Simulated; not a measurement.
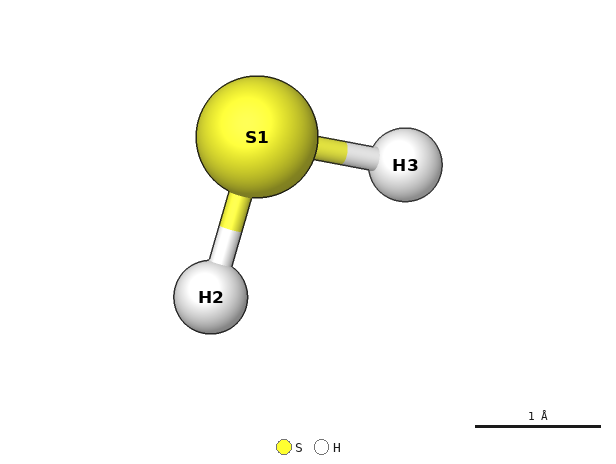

The view is orthographic, and the bar gives the scale. The computed structure is the end point of a PBE0-D4/def2-TZVP optimisation.

Reconstruct the coordinates (Å) as seen: x to the right, y up, z towards the viewer, origin at the mean of the atomic positions.

```xyz
3
H2S
S   -0.27   0.50   0.24
H   -0.64  -0.78   0.10
H    0.91   0.28  -0.34
```

Cost: the PBE0-D4/def2-TZVP relaxation behind this (3 atoms in its input) needed 0.55 s on 4 threads of Arm Neoverse V2. The host was shared, and the program was a development build.
